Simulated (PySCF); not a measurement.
**quartet CH4N: levels of theory compared**

We compute a comparison of 6 runs (UHF/3-21G, UB3LYP/6-31G*, UBHLYP/def2-TZVP, UM06-L/def2-TZVP, USVWN5/def2-TZVP, UTPSS/def2-TZVP) of quartet CH4N. Input form: a Python script.

Program for the calculation: PySCF 2.14.0.

3 further runs of the same task are left out: 3 set aside as unsound or not needed. Runs told in other sessions of the task aren't counted.

## (1) Starting point

CH4N has 6 atoms, charge 0, and is taken as a quartet. SMILES of the parent species: `C[NH]`. The coordinates come from a PBE0-D4/def2-TZVP relaxation. That shape belongs to the parent species and isn't relaxed for this state.

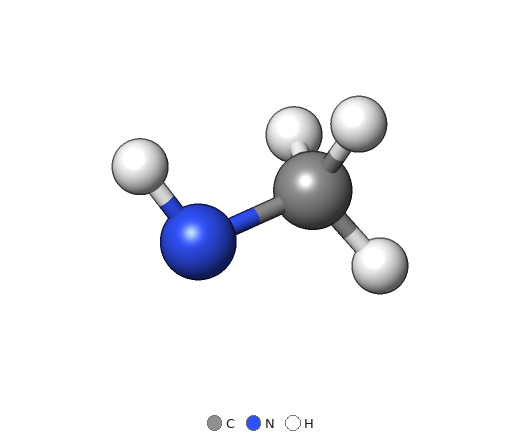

The structure, seen from a chosen angle (carbon grey, nitrogen blue, hydrogen white).

## (2) A single-point energy at UHF/3-21G (run 1)

Input file geometry.xyz:

```xyz
6
CH4N
C     -0.068100    -0.273300    -0.237300
N     -0.284200     0.423100     0.992400
H     -0.267300     0.373500    -1.106000
H     -0.712900    -1.151300    -0.303700
H      0.978900    -0.597100    -0.342200
H      0.353600     1.225100     0.996700
```

Input file input.py:

```python
from pyscf import gto

molecule = gto.Mole()
molecule.atom = 'geometry.xyz'
molecule.charge = 0
molecule.max_memory = 1860
molecule.verbose = 4
molecule.spin = 3
molecule.basis = '3-21g'
molecule.build()

hf = molecule.UHF()
hf.conv_tol = 1e-10
hf.kernel()
if not hf.converged:
    hf = hf.newton().run(hf.mo_coeff, hf.mo_occ)

e_tot = hf.e_tot
print('Final energy', e_tot)
```

The run is started by

```sh
$ OMP_NUM_THREADS=1 python input.py
```

The program printed:

```text
PySCF version 2.14.0

[... 41 lines left out ...]
WARN: HOMO 0.205342449539305 >= LUMO -0.289110720235315
[... 5 lines left out ...]
WARN: HOMO -0.0453537994587734 >= LUMO -0.10727446628942
[... 62 lines left out ...]
converged SCF energy = -93.7788077673953  <S^2> = 3.7635467  2S+1 = 4.0067676
Final energy -93.77880776739534
```

Wall time 0.48 s (1 thread of AMD EPYC 9R45 (Zen 5), shared host); peak memory 0.12 GiB.

## (3) The energy at UB3LYP/6-31G(d) (spherical functions) (run 2)

Input file calc.py:

```python
from pyscf import gto, dft

mol = gto.M(
    atom='''
C   -0.068100  -0.273300  -0.237300
N   -0.284200   0.423100   0.992400
H   -0.267300   0.373500  -1.106000
H   -0.712900  -1.151300  -0.303700
H    0.978900  -0.597100  -0.342200
H    0.353600   1.225100   0.996700
''',
    basis='6-31g*',
    verbose=3,
    spin=3,
    max_memory=1860,
    charge=0,
)

mf = dft.UKS(mol)
mf.xc = 'b3lyp'
mf.conv_tol = 1e-10
mf.grids.level = 5
mf.kernel()
if not mf.converged:
    mf = mf.newton().run(mf.mo_coeff, mf.mo_occ)

e_final = mf.e_tot
print('E = %.10f Eh' % e_final)
```

The run is started by

```sh
$ OMP_NUM_THREADS=1 python calc.py
```

The program printed:

```text
WARN: HOMO 0.0591143585684621 >= LUMO -0.315263398928176

WARN: HOMO -0.0104185115596094 >= LUMO -0.281348917708208

WARN: HOMO 0.00772999110414663 >= LUMO -0.237442116419126

WARN: HOMO 0.00298993903935063 >= LUMO -0.235912328833183

WARN: HOMO 0.00658086751916587 >= LUMO -0.230555367799958

WARN: HOMO 0.00635251544678272 >= LUMO -0.22987996434316

WARN: HOMO 0.00681258758777759 >= LUMO -0.228902084838604

WARN: HOMO 0.00697831677288763 >= LUMO -0.228820027846361

WARN: HOMO 0.00700967530478591 >= LUMO -0.228703526163635

WARN: HOMO 0.00700394256105552 >= LUMO -0.228699873542976

WARN: HOMO 0.00700369840949078 >= LUMO -0.228696137999377

WARN: HOMO 0.0070035410227649 >= LUMO -0.228697275600771

WARN: HOMO 0.0070038302147335 >= LUMO -0.228695457444614

converged SCF energy = -94.8947927240662  <S^2> = 3.7559551  2S+1 = 4.0029765
E = -94.8947927241 Eh
```

It took 4.5 s on 1 thread of AMD EPYC 9R45 (Zen 5), shared host; peak memory 0.24 GiB.

Runs 3 to 5 aren't shown in full; the table further down has their settings and results.

## (4) A single-point energy at UTPSS/def2-TZVP (run 6)

Input file start.xyz:

```xyz
6
CH4N
C     -0.068100    -0.273300    -0.237300
N     -0.284200     0.423100     0.992400
H     -0.267300     0.373500    -1.106000
H     -0.712900    -1.151300    -0.303700
H      0.978900    -0.597100    -0.342200
H      0.353600     1.225100     0.996700
```

Input file calc.py:

```python
from pyscf import gto, dft

mol = gto.Mole()
mol.atom = 'start.xyz'
mol.basis = 'def2-tzvp'
mol.max_memory = 1860
mol.verbose = 4
mol.charge = 0
mol.spin = 3
mol.build()

ks = dft.UKS(mol, xc='tpss')
ks.grids.level = 5
ks.conv_tol = 1e-10
ks.kernel()
if not ks.converged:
    ks = ks.newton().run(ks.mo_coeff, ks.mo_occ)

e_final = ks.e_tot
print('E = %.10f Eh' % e_final)
```

The run is started by

```sh
$ OMP_NUM_THREADS=1 python calc.py
```

The program printed:

```text
PySCF version 2.14.0

[... 62 lines left out ...]
[... the frontier-level lines of each cycle are left out ...]
[... 11 lines left out ...]
[... 11 lines left out ...]
[... 11 lines left out ...]
[... 11 lines left out ...]
[... 1 line left out ...]
cycle= 10 E= -94.9899552130641  delta_E= -1.42e-09  |g|= 2.21e-05  |ddm|= 0.000518


cycle= 11 E= -94.9899552134594  delta_E= -3.95e-10  |g|= 8.66e-06  |ddm|= 0.000217


cycle= 12 E= -94.9899552135062  delta_E= -4.68e-11  |g|= 2.15e-06  |ddm|= 9.51e-05


Extra cycle  E= -94.9899552135083  delta_E= -2.07e-12  |g|= 1.75e-06  |ddm|= 4.63e-05
converged SCF energy = -94.9899552135083  <S^2> = 3.7568583  2S+1 = 4.0034277
E = -94.9899552135 Eh
```

Wall time 17 s (1 thread of AMD EPYC 9R45 (Zen 5), shared host); peak memory 0.49 GiB.

## (5) The series

```
run                                level  integration grid  energy (Eh)  dipole moment (D)  HOMO energy (eV)   ⟨S²⟩  wall time
  1                            UHF/3-21G                 –   -93.778808               3.96             -1.90  3.764     0.48 s
  2  UB3LYP/6-31G* (spherical functions)                 5   -94.894793               2.77              0.19  3.756      4.5 s
  3                     UBHLYP/def2-TZVP                 5   -94.906985               3.92             -1.91  3.760       11 s
  4                     UM06-L/def2-TZVP                 5   -94.943661               3.99             -0.54  3.761       19 s
  5                     USVWN5/def2-TZVP                 5   -94.126137               2.82             -0.97  3.754      5.4 s
  6                      UTPSS/def2-TZVP                 5   -94.989955               3.70             -0.75  3.757       17 s
```

## (6) What came out

```
                                 quantity         value
                      run 6: total energy  -94.98996 Eh
                     run 6: dipole moment        3.70 D
run 6: HOMO energy (highest over α and β)      -0.75 eV
                              run 6: ⟨S²⟩         3.757
```

**Reading.** The dipole moment (its size) runs from 2.77 D (UB3LYP/6-31G*) to 3.99 D (UM06-L/def2-TZVP). The two ends differ in method and basis. Totals of different functionals can't be ranked against each other. All runs together took 57 s, the longest 19 s.
